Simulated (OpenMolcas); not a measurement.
# Excited-state calculation of BNH$_{6}$ (part 1 of 3)

- system: BNH$_{6}$ (B(NH3)H3)
- method: MC-PDFT (tPBE)/ANO-XS-VDZ (OpenMolcas 26.06)

The geometry comes from this level: GFN2-xTB.

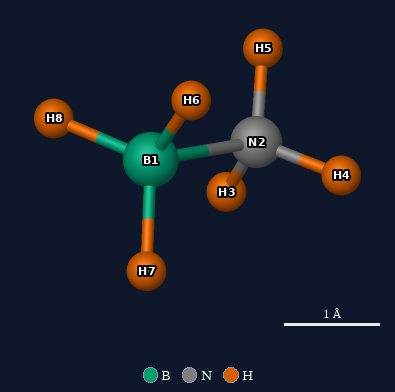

Fig. 1: The structure (ball-and-stick view, seen at a tilt; atoms are numbered from 1 in the order of the input).

Key numbers

| quantity | value |
| --- | --- |
| outcome | converged |
| total energy | −83.031381 hartree |
| basis functions | 30 |
| dipole moment | 7.05 debye |
| hardware | 1 thread of Intel Xeon (Sapphire Rapids), 64 GiB of memory available, shared host |
| wall time | 5.1 s |
| peak memory | 0.082 GiB |

These settings are looser than, or depart from, a standard set-up, so the numbers are not reference values for this system. The record of the run, not the program, notes: basis set made for a relativistic Hamiltonian, run without one.

Input
```
* BH6N MC-PDFT

&GATEWAY
 Coord = mol.xyz
 Basis = ANO-XS-VDZ
 Group = NoSym
 RICD

&SEWARD

&RASSCF
 FileOrb = $CurrDir/step2.RasOrb
 Spin = 1
 Nactel = 4 0 0
 Inactive = 7
 Ras2 = 5
 CIRoot = 5 5 1
 OrbListing = Few

&MCPDFT
 KSDFT = T:PBE
```

File mol.xyz
```
8

B     -0.002200     0.002970    -0.830690
N      0.002130    -0.003040     0.827960
H     -0.956060     0.034440     1.153510
H      0.515830     0.807160     1.152720
H      0.449590    -0.854150     1.146140
H      1.143350    -0.032090    -1.152840
H     -0.545010     1.015160    -1.144860
H     -0.607620    -0.970450    -1.151930
```

Launch command:
```bash
export MOLCAS_MEM=1860
pymolcas step7.inp > step7.log
```

What the program printed
```
--- Start Module: gateway ---

                                              &GATEWAY

                       available to each process: 1.9 GB of memory, 1 thread

++    Symmetry information:
      ---------------------

                    Character Table for C1

                             E
                    a        1  x, y, xy, Rz, z, xz, Ry, yz, Rx, I
--

++    Basis set information:
      ----------------------

      Basis set label: B.ANO-XS...3S2P.

      Electronic valence basis set:
      ------------------
      Associated Effective Charge   5.000000 au
      Associated Actual Charge      5.000000 au
      Nuclear Model: Finite nucleus - Gaussian distribution
        Gaussian exponent, Xi/bohr**(-2):  7.11787E+08

      Shell  nPrim  nBasis  Cartesian Spherical Contaminant
         s       8       3        X
         p       4       2        X

      Basis set label: N.ANO-XS...3S2P.

      Electronic valence basis set:
      ------------------
      Associated Effective Charge   7.000000 au
      Associated Actual Charge      7.000000 au
      Nuclear Model: Finite nucleus - Gaussian distribution
        Gaussian exponent, Xi/bohr**(-2):  6.28656E+08

      Shell  nPrim  nBasis  Cartesian Spherical Contaminant
         s       8       3        X
         p       4       2        X

      Basis set label: H.ANO-XS...2S.

      Electronic valence basis set:
      ------------------
      Associated Effective Charge   1.000000 au
      Associated Actual Charge      1.000000 au
      Nuclear Model: Finite nucleus - Gaussian distribution
        Gaussian exponent, Xi/bohr**(-2):  2.12482E+09

      Shell  nPrim  nBasis  Cartesian Spherical Contaminant
         s       4       2        X
--

++    Molecular structure info:
      -------------------------

                    ************************************************
                    **** Cartesian Coordinates / bohr, angstrom ****
                    ************************************************

     Center  Label                x              y              z                     x              y              z
        1      B1              -0.004157       0.005612      -1.569777             -0.002200       0.002970      -0.830690
        2      N2               0.004025      -0.005745       1.564618              0.002130      -0.003040       0.827960
        3      H3              -1.806692       0.065082       2.179818             -0.956060       0.034440       1.153510
        4      H4               0.974777       1.525311       2.178325              0.515830       0.807160       1.152720
        5      H5               0.849602      -1.614110       2.165891              0.449590      -0.854150       1.146140
        6      H6               2.160618      -0.060641      -2.178552              1.143350      -0.032090      -1.152840
        7      H7              -1.029920       1.918374      -2.163472             -0.545010       1.015160      -1.144860
        8      H8              -1.148235      -1.833885      -2.176832             -0.607620      -0.970450      -1.151930

                    ***************************************
                    *    InterNuclear Distances / bohr    *
                    ***************************************

               1 B1            2 N2            3 H3            4 H4            5 H5            6 H6
    1 B1       0.000000
    2 N2       3.134425        0.000000
    3 H3       4.160784        1.913683        0.000000
    4 H4       4.161258        1.913930        3.141471        0.000000
    5 H5       4.160242        1.913992        3.142574        3.141940        0.000000
    6 H6       2.249722        4.320327        5.894976        4.785796        4.796479        0.000000
    7 H7       2.250182        4.320871        4.785628        4.798386        5.895288        3.754499
    8 H8       2.249707        4.320677        4.797920        5.895657        4.785279        3.754052

               7 H7            8 H8
    7 H7       0.000000
    8 H8       3.754148        0.000000

                    *******************************************
                    *    InterNuclear Distances / angstrom    *
                    *******************************************

               1 B1            2 N2            3 H3            4 H4            5 H5            6 H6
    1 B1       0.000000
    2 N2       1.658667        0.000000
    3 H3       2.201792        1.012677        0.000000
    4 H4       2.202043        1.012808        1.662395        0.000000
    5 H5       2.201505        1.012841        1.662979        1.662643        0.000000
    6 H6       1.190502        2.286219        3.119487        2.532534        2.538187        0.000000
    7 H7       1.190745        2.286507        2.532445        2.539197        3.119652        1.986795
    8 H8       1.190494        2.286404        2.538950        3.119848        2.532261        1.986559

               7 H7            8 H8
    7 H7       0.000000
    8 H8       1.986609        0.000000

                    **************************************
                    *    Valence Bond Angles / degree    *
                    **************************************
                          Atom centers                 Phi
                      6 H6       1 B1       7 H7       113.10
                      6 H6       1 B1       8 H8       113.09
                      7 H7       1 B1       8 H8       113.08
                      3 H3       2 N2       4 H4       110.32
                      3 H3       2 N2       5 H5       110.37
                      4 H4       2 N2       5 H5       110.33
--

            Nuclear Potential Energy             40.78641137 au

--- Stop Module: gateway /rc=_RC_ALL_IS_WELL_ ---

--- Start Module: seward ---

                                              &SEWARD

                       available to each process: 1.9 GB of memory, 1 thread

               SEWARD will generate:
                  Multipole Moment integrals up to order  2
                  Kinetic Energy integrals
                  Nuclear Attraction integrals (finite nuclei - Gaussian type)
                  One-Electron Hamiltonian integrals
                  Velocity integrals
                  Orbital angular momentum around (  0.0003  -0.0006   0.1492 )
                  Velocity quadrupole around (  0.0003  -0.0006   0.1492 )
                  RI decomposed two-electron repulsion integrals stored Cholesky style
                   - acCD auxiliary basis
                   - CD Threshold:   1.00E-04

                   Integrals are discarded if absolute value <: 1.00E-14
                   Integral cutoff threshold is set to       <: 1.00E-16

            Nuclear Potential Energy             40.78641137 au

      Basis set specifications :
      Symmetry species         a
      Basis functions           30

--- Stop Module: seward /rc=_RC_ALL_IS_WELL_ ---

--- Start Module: rasscf ---

                                              &RASSCF

                       available to each process: 1.9 GB of memory, 1 thread

      Header of the ONEINT file:
      --------------------------

      OrdInt status: non-squared

      Cartesian coordinates in angstrom:
      -----------------------------------------------------
      No.  Label        X            Y            Z
      -----------------------------------------------------
       1   B1        -0.00220000   0.00297000  -0.83069000
       2   N2         0.00213000  -0.00304000   0.82796000
       3   H3        -0.95606000   0.03444000   1.15351000
       4   H4         0.51583000   0.80716000   1.15272000
       5   H5         0.44959000  -0.85415000   1.14614000
       6   H6         1.14335000  -0.03209000  -1.15284000
       7   H7        -0.54501000   1.01516000  -1.14486000
       8   H8        -0.60762000  -0.97045000  -1.15193000
      -----------------------------------------------------
      Nuclear repulsion energy =   40.78641137

++    Wave function specifications:
      -----------------------------

      Number of closed shell electrons          14
      Number of electrons in active shells       4
      Max number of holes in RAS1 space          0
      Max nr of electrons in RAS3 space          0
      Number of inactive orbitals                7
      Number of active orbitals                  5
      Number of secondary orbitals              18
      Spin quantum number                      0.0
      State symmetry                             1
--

++    Orbital specifications:
      -----------------------

      Symmetry species                           1
                                                 a
      Frozen orbitals                            0
      Inactive orbitals                          7
      Active orbitals                            5
      RAS1 orbitals                              0
      RAS2 orbitals                              5
      RAS3 orbitals                              0
      Secondary orbitals                        18
      Deleted orbitals                           0
      Number of basis functions                 30
--

++    CI expansion specifications:
      ----------------------------

      Number of CSFs                            50
      Number of spin combinations               55
      Number of determinants                   100
      Number of root(s) required                 5
      Root chosen for geometry opt.              5
      CI roots used                              1     2     3     4     5
      weights                                0.200 0.200 0.200 0.200 0.200
      highest root included in the CI            5
      max. size of the explicit Hamiltonian     50
--

++    Optimization specifications:
      ----------------------------

      RASSCF algorithm: LK RI/DF
      Maximum number of macro iterations       200
      Maximum number of SX iterations          100
      Threshold for RASSCF energy            1.000E-08
      Threshold for max MO rotation          1.000E-01
      Threshold for max BLB element          1.000E-04
      Level shift parameter                  5.000E-01
      Make Quasi-Newton update
--

      The MO-coefficients are taken from the file:
      step2.RasOrb
      Title: RASSCF average (pseudo-natural) orbitals

      Total molecular charge    0.00

      ************************************************************************************************************************
      *                                            Wave function control section                                             *
      ************************************************************************************************************************

                                         RASSCF iterations: Energy and convergence statistics
                                         ----------------------------------------------------

          iter iter root      energy       change     param      element    value   shift minimum  type update hh:mm:ss
 Nr of preliminary CI iterations:   1
        1   1    4    0   -82.28342333    0.00E+00  -5.96E-05    5  13 1 -1.11E-05   0.30   0.00    SX    NO    0:00:00
        2   1    3    0   -82.28342333   -1.59E-09   3.29E-05    5  13 1 -5.56E-06   0.30   0.00    SX    NO    0:00:00
        3   1    3    0   -82.28342333   -7.58E-10   2.38E-05    7   8 1  4.96E-06   0.30   0.00    SX    NO    0:00:00
        4   1    3    0   -82.28342333   -4.64E-10   2.15E-05    7   8 1  4.50E-06   0.30   0.00    SX    NO    0:00:00
      Convergence after  4 iterations
        5   1    3    0   -82.28342333   -3.20E-10   2.15E-05    7   8 1  4.06E-06   0.30   0.00    SX    NO    0:00:00

      ************************************************************************************************************************
                                                      Wave function printout:
                       occupation of active orbitals, and spin coupling of open shells (u,d: Spin up or down)
      ************************************************************************************************************************

      Note: transformation to natural orbitals
      has been made, which may change the order of the CSFs.

      printout of CI-coefficients larger than  0.05 for root  1
      energy=     -82.559474
      conf/sym  11111     Coeff  Weight
             1  22000  -0.99599 0.99199
            13  20002   0.08219 0.00675

      printout of CI-coefficients larger than  0.05 for root  2
      energy=     -82.257265
      conf/sym  11111     Coeff  Weight
             5  u2d00   0.99388 0.98780
            27  uud0d  -0.05404 0.00292
            35  u0d02   0.07912 0.00626

      printout of CI-coefficients larger than  0.05 for root  3
      energy=     -82.252192
      conf/sym  11111     Coeff  Weight
             2  2ud00  -0.99291 0.98588
            11  20u0d   0.10725 0.01150

      printout of CI-coefficients larger than  0.05 for root  4
      energy=     -82.174496
      conf/sym  11111     Coeff  Weight
             3  2u0d0   0.99304 0.98612
            12  200ud  -0.09818 0.00964

      printout of CI-coefficients larger than  0.05 for root  5
      energy=     -82.173689
      conf/sym  11111     Coeff  Weight
             6  u20d0  -0.99205 0.98416
            28  uu0dd   0.05757 0.00331
            36  u00d2  -0.07823 0.00612

      Natural orbitals and occupation numbers for root  1
      sym 1:   1.999837   1.986298   0.000049   0.000088   0.013728

      Natural orbitals and occupation numbers for root  2
      sym 1:   1.000976   1.985631   0.999003   0.001057   0.013334

      Natural orbitals and occupation numbers for root  3
      sym 1:   1.998300   0.984277   1.015765   0.001168   0.000490

      Natural orbitals and occupation numbers for root  4
      sym 1:   1.998262   1.001098   0.001317   0.998868   0.000455

      Natural orbitals and occupation numbers for root  5
      sym 1:   1.029828   1.985204   0.001178   0.970171   0.013619

      ************************************************************************************************************************
      *                                                    Final results                                                     *
      ************************************************************************************************************************

++    Final optimization conditions:
      ------------------------------

      Average CI energy                             -82.28342333
      RASSCF energy for state  5                    -82.17368891
      Super-CI energy                                -0.00000000
      RASSCF energy change                           -0.00000000
      Max change in MO coefficients               2.911E-05
      Max non-diagonal density matrix element     2.152E-05
      Maximum BLB matrix element                  4.064E-06
      (orbital pair   7,   8 in symmetry   1)
      Norm of electronic gradient            1.093E-01
--

      Final state energy(ies):
      ------------------------

::    RASSCF root number  1 Total energy:    -82.55947371
::    RASSCF root number  2 Total energy:    -82.25726534
::    RASSCF root number  3 Total energy:    -82.25219235
::    RASSCF root number  4 Total energy:    -82.17449634
::    RASSCF root number  5 Total energy:    -82.17368891

++    Molecular orbitals:
      -------------------

      Pseudonatural active orbitals and approximate occupation numbers

      Molecular orbitals for symmetry species 1: a
```
